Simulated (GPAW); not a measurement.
## Work function of Ga2SSe monolayer at several levels

Wanted: work functions and dipole of Ga2SSe monolayer, with the cost of each level. Where a layer proves gapped, the work function hangs on where the smearing puts the Fermi level, and the band edges take its place.

Calculated with GPAW 26.7.0; GPAW, PAW setups; layer in a repeated cell with vacuum, relaxation of atoms and in-plane cell, in the first sound run; inputs show where later runs differ.

### Step 1. Set-up

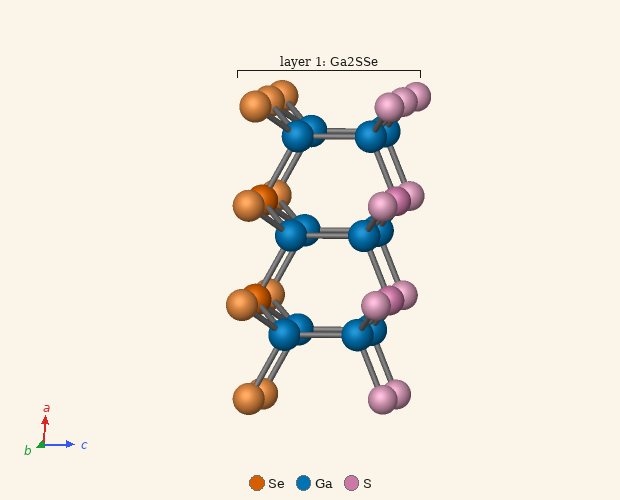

The cell as given, from the side, with the c axis across the page (selenium orange, gallium blue, sulfur pink). 2×1×1 cells are drawn. Some periodic images of atoms are drawn too.

The cell holds 4 atoms: 1 Se, 2 Ga and 1 S. Its edges and angles: a = 3.705 Å, b = 3.705 Å, c = 18.480 Å, α = 90.0°, β = 90.0°, γ = 120.0°. Vacuum lies along c.

Structure file:

```
Se Ga S
1.0
     3.70500    0.00000    0.00000
    -1.85250    3.20862    0.00000
     0.00000    0.00000   18.47970
Se Ga S
1 2 1
Direct
  0.33333 0.66667 0.37879
  0.00000 0.00000 0.44343
  0.00000 0.00000 0.57547
  0.33333 0.66667 0.62120
```

### Step 2. Relaxing the atoms

Forces are removed first; all later runs use this geometry.

File run.py:

```python
import json
import numpy as np
from ase import Atoms
from ase.filters import FrechetCellFilter
from ase.optimize import BFGS
from gpaw import GPAW, PW

slab = Atoms(
    ['Se', 'Ga', 'Ga', 'S'],
    positions=[
        [-0.00000, 2.13908, 7.00000],
        [0.00000, 0.00000, 8.19450],
        [0.00000, 0.00000, 10.63450],
        [-0.00000, 2.13908, 11.47968]],
    cell=[[3.705, 0.0, 0.0], [-1.8525, 3.20862, 0.0], [0.0, 0.0, 18.4797]],
    pbc=[True, True, True])

slab.calc = GPAW(mode=PW(600), xc='PBE', kpts={'size': (9, 9, 1), 'gamma': True},
                 occupations={'name': 'fermi-dirac', 'width': 0.05}, nbands='200%',
                 convergence={'density': 1e-05}, maxiter=200,
                 symmetry={'tolerance': 1e-3}, txt='slab.txt')
result = {}
# The in-plane cell is free; stress needs a cell that repeats along all three vectors
path = []
opt = BFGS(FrechetCellFilter(slab, mask=[1, 1, 0, 0, 0, 1]), maxstep=0.2)
opt.attach(lambda: path.append((slab.get_potential_energy(), slab.positions.tolist(), slab.get_forces().tolist())))
result['relaxed'] = bool(opt.run(fmax=0.02, steps=45))
result['path'] = path
result['cell'] = slab.cell.tolist()
print('in-plane lattice', slab.cell.cellpar().round(4)[[0, 1, 5]])
energy = slab.get_potential_energy()
fermi = slab.calc.get_fermi_level()
v = slab.calc.get_electrostatic_potential().mean((0, 1)) - fermi
n = slab.calc.get_pseudo_density().mean((0, 1))
L = slab.cell[2, 2]
z = np.arange(len(v)) * L / len(v)
low, high = slab.positions[:, 2].min(), slab.positions[:, 2].max()
below, above = np.interp([low - 4.8, high + 4.8], z, v)
slopes = [np.interp(x, z, np.gradient(v, z)) for x in (low - 4.8, high + 4.8)]
eps = np.array([[slab.calc.get_eigenvalues(k, s) for k in range(len(slab.calc.get_ibz_k_points()))]
                for s in range(slab.calc.get_number_of_spins())]) - fermi
top, bottom = eps[eps < 0].max(), eps[eps > 0].min()
dipole = slab.get_dipole_moment()[2]
print(f'energy {energy:.4f} eV, Fermi level {fermi:.4f} eV, dipole {dipole:.5f} e A')
print(f'potential 4.8 A off the faces, from the Fermi level: lower {below:.4f} eV, upper {above:.4f} eV')
print(f'slope of the potential there: lower {slopes[0]:.5f}, upper {slopes[1]:.5f} eV/A')
print(f'nearest levels on the mesh: {top:.4f} and {bottom:.4f} eV')
print('magnetic moment', round(slab.get_magnetic_moment(), 3))
result.update(energy=energy, fermi=fermi, dipole=dipole, below=below, above=above, slopes=slopes, edges=[top, bottom],
              z=z.tolist(), v=v.tolist(), n=n.tolist(), positions=slab.positions.tolist(),
              forces=slab.get_forces(apply_constraint=False).tolist(), moments=slab.get_magnetic_moments().tolist())
json.dump(result, open('result.json', 'w'))
```

Command:

```console
OMP_NUM_THREADS=1 OPENBLAS_NUM_THREADS=1 python run.py
```

Output:

```text
Step          Energy          fmax
BFGS:    0      -15.652377        1.689997
BFGS:    1      -15.726359        1.336872
BFGS:    2      -15.821403        0.646282
BFGS:    3      -15.831297        0.495809
BFGS:    4      -15.850883        0.291816
BFGS:    5      -15.853516        0.276121
BFGS:    6      -15.857278        0.172467
BFGS:    7      -15.858900        0.091526
BFGS:    8      -15.859632        0.082031
BFGS:    9      -15.860059        0.077814
BFGS:   10      -15.860615        0.093133
BFGS:   11      -15.861186        0.091641
BFGS:   12      -15.861497        0.043321
BFGS:   13      -15.861558        0.007864
in-plane lattice [  3.7332   3.7332 120.    ]
energy -15.8616 eV, Fermi level -0.8699 eV, dipole -0.02918 e A
potential 4.8 A off the faces, from the Fermi level: lower 4.9091 eV, upper 5.0062 eV
slope of the potential there: lower -0.02354, upper -0.02350 eV/A
nearest levels on the mesh: -1.0961 and 0.9215 eV
magnetic moment 0.0
```

It took 7.5 min on 1 thread of Arm Neoverse V1, shared host; peak memory 0.4 GiB.

Numbers from this step:

* dipole along the normal: -0.02918 e·Å
* levels nearest the Fermi level on the mesh: -1.096, 0.9215 eV from the Fermi level

The electrostatic potential energy of an electron (without an applied field's), less the Fermi level, planar mean oscillates, so the rows of the table below give means over windows of 2 Å about each position, cut where the curve ends. Its maxima inside the range that stand out by 2 % of the span (Å: eV): 7.6: -7.42, 9.3: 1.84, 11.1: -8.74. Its minima: 7.0: -16.3, 8.1: -9.93, 10.6: -10.2, 11.6: -14.6.

Table of electrostatic potential energy of an electron (without an applied field's), less the Fermi level, planar mean by z; means over each step:

```csv
z (Å),"electrostatic potential energy of an electron (without an applied field's), less the Fermi level, planar mean (eV)"
0,4.95
2,4.91
4,4.84
6,-1.68
8,-7.61
10,-3.47
12,-5.08
14,4.96
16,5.02
18,4.98
```

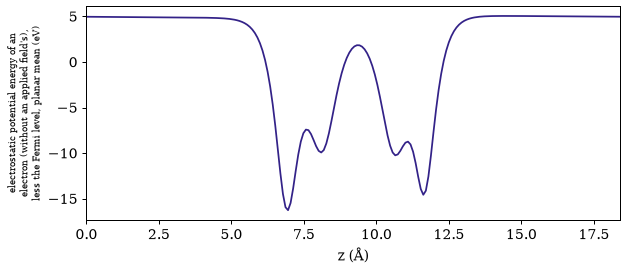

Electrostatic potential energy of an electron (without an applied field's), less the Fermi level, planar mean, plotted against z.

The pseudo valence density, planar mean oscillates, so the rows of the table below give means over windows of 1 Å about each position, cut where the curve ends. Its maxima inside the range that stand out by 2 % of the span (Å: e/Å³): 6.5: 0.313, 7.4: 0.412, 8.6: 0.154, 10.0: 0.156, 11.3: 0.424. Its minima: 6.9: 0.192, 8.3: 0.0539, 9.3: 0.0990, 10.6: 0.0569.

Table of pseudo valence density, planar mean by z; means over each step:

```csv
z (Å),"pseudo valence density, planar mean (e/Å³)"
3,3.0e-5
4,5.6e-4
5,0.0108
6,0.150
7,0.302
8,0.173
9,0.122
10,0.122
11,0.276
12,0.284
13,0.0474
14,0.00229
15,1.1e-4
16,5.8e-6
```

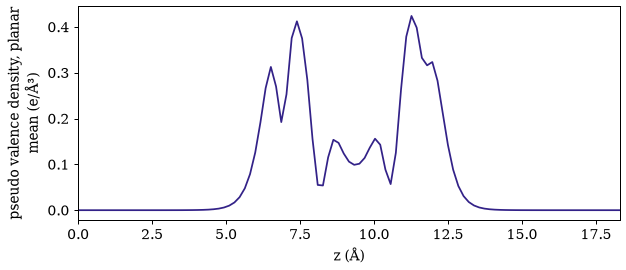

Pseudo valence density, planar mean against z.

The relaxation lowered the energy of the cell by 0.209 eV (energies extrapolated to zero smearing; the optimiser's log prints free energies). The largest force left on a free atom is 0.0079 eV/Å.

### Step 3. The slab's potential

The work function is the vacuum plateau of the electrostatic potential less the Fermi level; a dipole layer lets the two faces have plateaus of their own.

This step: GPAW, PAW setups; slab in vacuum (GPAW 26.7.0).

The cell differs from the one that the last finished run ended in (c 18.480 → 18.748 Å).

Changes to run.py since step 2:

```diff
@@ -3,4 +3,2 @@
 from ase import Atoms
-from ase.filters import FrechetCellFilter
-from ase.optimize import BFGS
 from gpaw import GPAW, PW
@@ -10,22 +8,15 @@
     positions=[
-        [-0.00000, 2.13908, 7.00000],
-        [0.00000, 0.00000, 8.19450],
-        [0.00000, 0.00000, 10.63450],
-        [-0.00000, 2.13908, 11.47968]],
-    cell=[[3.705, 0.0, 0.0], [-1.8525, 3.20862, 0.0], [0.0, 0.0, 18.4797]],
-    pbc=[True, True, True])
+        [0.00000, 2.15534, 7.00000],
+        [0.00000, 0.00000, 8.21950],
+        [-0.00000, -0.00000, 10.69592],
+        [0.00000, 2.15534, 11.74851]],
+    cell=[[3.73316, 0.0, 0.0], [-1.86658, 3.23301, 0.0], [0.0, 0.0, 18.7485]],
+    pbc=[True, True, False])
 
-slab.calc = GPAW(mode=PW(600), xc='PBE', kpts={'size': (9, 9, 1), 'gamma': True},
+slab.calc = GPAW(mode=PW(400), xc='PBE', kpts={'size': (9, 9, 1), 'gamma': True},
                  occupations={'name': 'fermi-dirac', 'width': 0.05}, nbands='200%',
                  convergence={'density': 1e-05}, maxiter=200,
+                 poissonsolver={'dipolelayer': 'xy'},
                  symmetry={'tolerance': 1e-3}, txt='slab.txt')
 result = {}
-# The in-plane cell is free; stress needs a cell that repeats along all three vectors
-path = []
-opt = BFGS(FrechetCellFilter(slab, mask=[1, 1, 0, 0, 0, 1]), maxstep=0.2)
-opt.attach(lambda: path.append((slab.get_potential_energy(), slab.positions.tolist(), slab.get_forces().tolist())))
-result['relaxed'] = bool(opt.run(fmax=0.02, steps=45))
-result['path'] = path
-result['cell'] = slab.cell.tolist()
-print('in-plane lattice', slab.cell.cellpar().round(4)[[0, 1, 5]])
 energy = slab.get_potential_energy()
```

Output:

```text
energy -15.8407 eV, Fermi level -0.9573 eV, dipole -0.01889 e A
potential 4.8 A off the faces, from the Fermi level: lower 4.8475 eV, upper 5.1276 eV
slope of the potential there: lower -0.00006, upper -0.00002 eV/A
nearest levels on the mesh: -1.0687 and 0.9516 eV
magnetic moment 0.0
```

Run time: 22 s. Hardware: 1 thread; peak memory 0.19 GiB.

This step gave:

```yaml
dipole_along_the_normal: -0.01889 e·Å
levels_nearest_the_fermi_level_on_the_mesh: -1.069, 0.9516 eV from the Fermi level
upper_work_function: 5.128 eV
lower_work_function: 4.847 eV
upper_ionisation_energy: 6.196 eV
```

The electrostatic potential energy of an electron (without an applied field's), less the Fermi level, planar mean oscillates, so the rows of the table below give means over windows of 2 Å about each position, cut where the curve ends. Its maxima inside the range that stand out by 2 % of the span (Å: eV): 7.7: -7.38, 9.5: 1.87, 11.1: -8.71. Its minima: 7.0: -16.1, 8.2: -9.84, 10.7: -10.2, 11.7: -14.4.

Table of electrostatic potential energy of an electron (without an applied field's), less the Fermi level, planar mean by z; means over each step:

```csv
z (Å),"electrostatic potential energy of an electron (without an applied field's), less the Fermi level, planar mean (eV)"
0,4.87
2,4.85
4,4.83
6,-0.741
8,-8.31
10,-3.03
12,-5.65
14,4.99
16,5.13
18,5.12
```

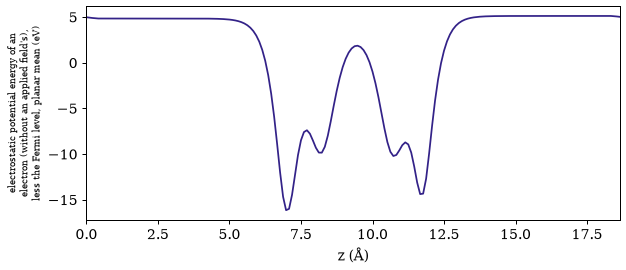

Electrostatic potential energy of an electron (without an applied field's), less the Fermi level, planar mean, plotted against z.

The pseudo valence density, planar mean oscillates, so the rows of the table below give means over windows of 2 Å about each position, cut where the curve ends. Its maxima inside the range that stand out by 2 % of the span (Å: e/Å³): 6.7: 0.309, 7.5: 0.411, 8.7: 0.155, 10.2: 0.155, 11.5: 0.417. Its minima: 6.9: 0.218, 8.3: 0.0476, 9.4: 0.0998, 10.6: 0.0563.

The pseudo valence density, planar mean by z; means over each step:

```csv
z (Å),"pseudo valence density, planar mean (e/Å³)"
2,3.1e-6
4,9.7e-4
6,0.133
8,0.214
10,0.122
12,0.268
14,0.00759
16,1.7e-5
```

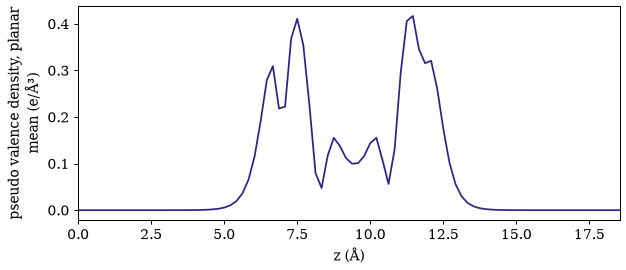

Pseudo valence density, planar mean, plotted against z.

The layer is gapped, so the Fermi level lies somewhere inside the gap, set by smearing and numerics, and these work functions are no property of the material; the band edges below the vacuum level are. The potential is flat to 6.4e-5 eV/Å where it is read, so the vacuum is wide enough.

### Step 4. Self-consistent run: xc = "vdW-DF2"

The same geometry under vdW-DF2, to see how far the functional moves the levels against the vacuum (the van der Waals functionals take revPBE setups).

Changes to run.py since step 3:

```diff
@@ -15,3 +15,3 @@
 
-slab.calc = GPAW(mode=PW(400), xc='PBE', kpts={'size': (9, 9, 1), 'gamma': True},
+slab.calc = GPAW(mode=PW(400), xc='vdW-DF2', kpts={'size': (9, 9, 1), 'gamma': True},
                  occupations={'name': 'fermi-dirac', 'width': 0.05}, nbands='200%',
```

Output:

```text
energy -229.9221 eV, Fermi level -1.2471 eV, dipole -0.02153 e A
potential 4.8 A off the faces, from the Fermi level: lower 5.2553 eV, upper 5.5752 eV
slope of the potential there: lower -0.00045, upper 0.00019 eV/A
nearest levels on the mesh: -1.0254 and 0.9040 eV
magnetic moment 0.0
```

Run time: 32 s. Hardware: 1 thread; peak memory 0.34 GiB.

This step gave:

- dipole along the normal: -0.02153 e·Å
- levels nearest the Fermi level on the mesh: -1.025, 0.9040 eV from the Fermi level
- upper work function: 5.575 eV
- lower work function: 5.255 eV
- upper ionisation energy: 6.601 eV

The electrostatic potential energy of an electron (without an applied field's), less the Fermi level, planar mean oscillates, so the rows of the table below give means over windows of 1 Å about each position, cut where the curve ends. Its maxima inside the range that stand out by 2 % of the span (Å: eV): 7.7: -7.34, 9.5: 1.76, 11.1: -8.55. Its minima: 7.0: -16.1, 8.2: -9.84, 10.7: -10.1, 11.7: -14.2.

The electrostatic potential energy of an electron (without an applied field's), less the Fermi level, planar mean by z; means over each step:

```csv
z (Å),"electrostatic potential energy of an electron (without an applied field's), less the Fermi level, planar mean (eV)"
0,5.32
1,5.26
2,5.26
3,5.25
4,5.24
5,5.05
6,1.93
7,-11.8
8,-8.51
9,-1.08
10,-1.90
11,-9.52
12,-7.84
13,4.28
14,5.51
15,5.57
16,5.57
17,5.58
18,5.57
```

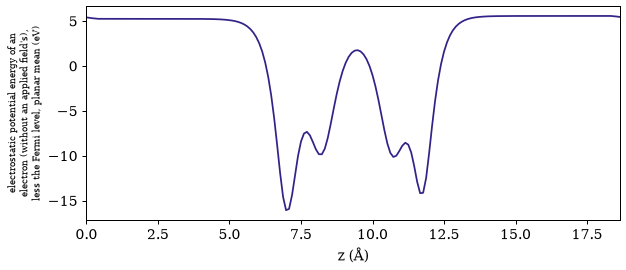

Electrostatic potential energy of an electron (without an applied field's), less the Fermi level, planar mean, plotted against z.

The pseudo valence density, planar mean oscillates, so the rows of the table below give means over windows of 2 Å about each position, cut where the curve ends. Its maxima inside the range that stand out by 2 % of the span (Å: e/Å³): 6.7: 0.308, 7.5: 0.412, 8.7: 0.156, 10.2: 0.156, 11.5: 0.419. Its minima: 6.9: 0.217, 8.3: 0.0476, 9.4: 0.0975, 10.6: 0.0556.

Pseudo valence density, planar mean against z; means over each step:

```csv
z (Å),"pseudo valence density, planar mean (e/Å³)"
2,6.5e-6
4,0.00116
6,0.133
8,0.214
10,0.121
12,0.269
14,0.00801
16,2.3e-5
```

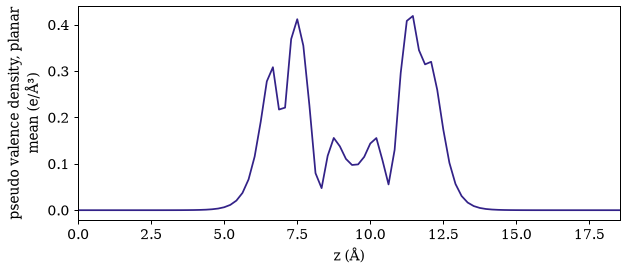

Pseudo valence density, planar mean against z.

Force by atom:

```csv
atom,x (eV/Å),y (eV/Å),z (eV/Å),size
Se1,0.000,0.000,-0.495,0.495
Ga2,0.000,0.000,0.137,0.137
Ga3,0.000,0.000,-0.016,0.016
S4,0.000,0.000,0.374,0.374
```

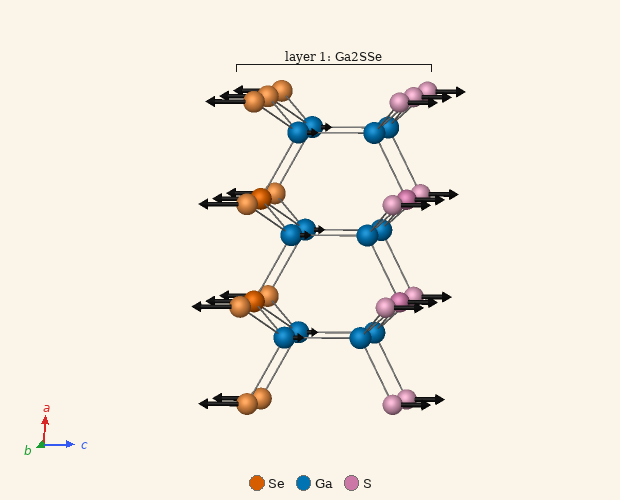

Force as arrows, the longest 0.495 eV/Å. 2×1×1 cells are drawn. Some periodic images of atoms are drawn too.

The highest filled level lies 1.03 eV under the Fermi level, so the ionisation energy from the upper face is 5.575 + 1.03 = 6.601 eV, against 6.196 eV in the base run.

### Step 5. OptPBE vdW: xc = "optPBE-vdW"

The same geometry under optPBE-vdW, to see how far the functional moves the levels against the vacuum (the van der Waals functionals take revPBE setups).

Changes to run.py since step 4:

```diff
@@ -15,3 +15,3 @@
 
-slab.calc = GPAW(mode=PW(400), xc='vdW-DF2', kpts={'size': (9, 9, 1), 'gamma': True},
+slab.calc = GPAW(mode=PW(400), xc='optPBE-vdW', kpts={'size': (9, 9, 1), 'gamma': True},
                  occupations={'name': 'fermi-dirac', 'width': 0.05}, nbands='200%',
```

Output:

```text
energy -55.7140 eV, Fermi level -1.1114 eV, dipole -0.01930 e A
potential 4.8 A off the faces, from the Fermi level: lower 5.0744 eV, upper 5.3607 eV
slope of the potential there: lower -0.00011, upper 0.00001 eV/A
nearest levels on the mesh: -1.0715 and 0.9678 eV
magnetic moment 0.0
```

Elapsed: 31 s, on 1 thread; peak memory 0.34 GiB.

Numbers from this step:

```yaml
dipole_along_the_normal: -0.01930 e·Å
levels_nearest_the_fermi_level_on_the_mesh: -1.072, 0.9678 eV from the Fermi level
upper_work_function: 5.361 eV
lower_work_function: 5.074 eV
upper_ionisation_energy: 6.432 eV
```

The highest filled level lies 1.07 eV under the Fermi level, so the ionisation energy from the upper face is 5.361 + 1.07 = 6.432 eV, against 6.196 eV in the base run.

### Step 6. Self-consistent run: xc = "RPBE"

The same geometry under RPBE, to see how far the functional moves the levels against the vacuum.

Changes to run.py since step 5:

```diff
@@ -15,3 +15,3 @@
 
-slab.calc = GPAW(mode=PW(400), xc='optPBE-vdW', kpts={'size': (9, 9, 1), 'gamma': True},
+slab.calc = GPAW(mode=PW(400), xc='RPBE', kpts={'size': (9, 9, 1), 'gamma': True},
                  occupations={'name': 'fermi-dirac', 'width': 0.05}, nbands='200%',
```

Output:

```text
energy -14.6445 eV, Fermi level -0.8623 eV, dipole -0.01930 e A
potential 4.8 A off the faces, from the Fermi level: lower 4.7620 eV, upper 5.0484 eV
slope of the potential there: lower -0.00008, upper -0.00001 eV/A
nearest levels on the mesh: -1.0744 and 1.0397 eV
magnetic moment 0.0
```

Elapsed: 23 s, on 1 thread; peak memory 0.19 GiB.

This step gave:

```yaml
levels_nearest_the_fermi_level_on_the_mesh: -1.074, 1.040 eV from the Fermi level
upper_work_function: 5.048 eV
lower_work_function: 4.762 eV
upper_ionisation_energy: 6.123 eV
```

The electrostatic potential energy of an electron (without an applied field's), less the Fermi level, planar mean oscillates, so the rows of the table below give means over windows of 1 Å about each position, cut where the curve ends. Its maxima inside the range that stand out by 2 % of the span (Å: eV): 7.7: -7.50, 9.5: 1.72, 11.1: -8.82. Its minima: 7.0: -16.2, 8.2: -9.96, 10.7: -10.3, 11.7: -14.5.

Table of electrostatic potential energy of an electron (without an applied field's), less the Fermi level, planar mean by z; means over each step:

```csv
z (Å),"electrostatic potential energy of an electron (without an applied field's), less the Fermi level, planar mean (eV)"
0,4.82
1,4.76
2,4.76
3,4.76
4,4.75
5,4.59
6,1.63
7,-12.0
8,-8.66
9,-1.15
10,-2.01
11,-9.77
12,-8.15
13,3.85
14,4.99
15,5.05
16,5.05
17,5.05
18,5.04
```

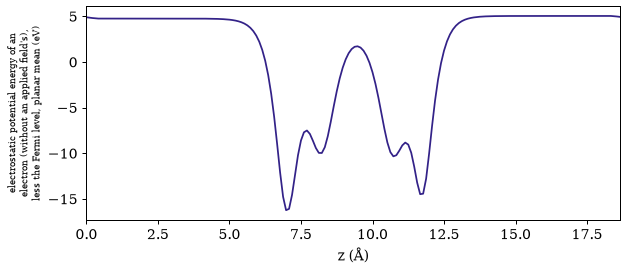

Electrostatic potential energy of an electron (without an applied field's), less the Fermi level, planar mean against z.

The highest filled level lies 1.07 eV under the Fermi level, so the ionisation energy from the upper face is 5.048 + 1.07 = 6.123 eV, against 6.196 eV in the base run.

### Step 7. Self-consistent run: xc = "revPBE"

The same geometry under revPBE, to see how far the functional moves the levels against the vacuum.

Changes to run.py since step 6:

```diff
@@ -15,3 +15,3 @@
 
-slab.calc = GPAW(mode=PW(400), xc='RPBE', kpts={'size': (9, 9, 1), 'gamma': True},
+slab.calc = GPAW(mode=PW(400), xc='revPBE', kpts={'size': (9, 9, 1), 'gamma': True},
                  occupations={'name': 'fermi-dirac', 'width': 0.05}, nbands='200%',
```

Output:

```text
energy -14.8048 eV, Fermi level -0.8700 eV, dipole -0.01911 e A
potential 4.8 A off the faces, from the Fermi level: lower 4.7569 eV, upper 5.0404 eV
slope of the potential there: lower -0.00008, upper -0.00001 eV/A
nearest levels on the mesh: -1.0706 and 1.0237 eV
magnetic moment 0.0
```

It took 22 s on 1 thread; peak memory 0.19 GiB.

Numbers from this step:

* dipole along the normal: -0.01911 e·Å
* levels nearest the Fermi level on the mesh: -1.071, 1.024 eV from the Fermi level
* upper work function: 5.040 eV
* lower work function: 4.757 eV
* upper ionisation energy: 6.111 eV

The highest filled level lies 1.07 eV under the Fermi level, so the ionisation energy from the upper face is 5.040 + 1.07 = 6.111 eV, against 6.196 eV in the base run.

(Part 1 of 2 ends here.)

[Logs are printed without paths, hosts, clocks, repeated set-up lines and the standing remarks that a program may print on its own settings, such as how far it seeks lower states.]

[Hosts, paths, dates, database ids (printed as entryN), source tags and the programs' standing remarks are cut or masked in the printed files.]
